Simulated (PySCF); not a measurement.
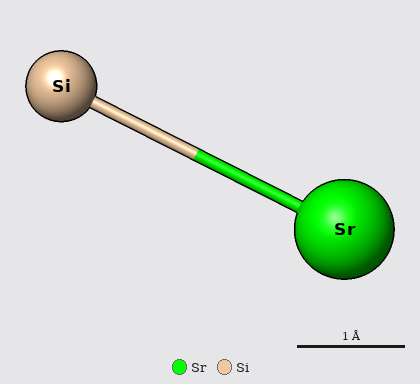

A diatomic species, drawn at its B3LYP/def2-SVPD (UKS) bond length. State: neutral, triplet. Singly occupied orbitals: π↑↑. Program: PySCF 2.14.0; Sr def2-SVPD with ECP28, Si def2-SVPD; scalar-relativistic core potentials.

Give the equilibrium distance, the harmonic wavenumber and the dissociation energy to ground-configuration atoms with B3LYP/def2-SVPD (UKS); PBE/def2-SVPD (UKS); TPSSh/def2-SVPD (UKS); r2SCAN/def2-SVPD (UKS).

The species is SrSi.

```json
{"level": "B3LYP/def2-SVPD (UKS)", "r_e (Å)": "2.970", "ω_e (cm⁻¹)": "221", "D_e (eV)": "1.36"}
{"level": "PBE/def2-SVPD (UKS)", "r_e (Å)": "2.943", "ω_e (cm⁻¹)": "230", "D_e (eV)": "1.76"}
{"level": "TPSSh/def2-SVPD (UKS)", "r_e (Å)": "2.955", "ω_e (cm⁻¹)": "229", "D_e (eV)": "1.73"}
{"level": "r2SCAN/def2-SVPD (UKS)", "r_e (Å)": "2.960", "ω_e (cm⁻¹)": "230", "D_e (eV)": "1.90"}
```

The determinant isn't a pure spin state (⟨S²⟩ up to 2.61).
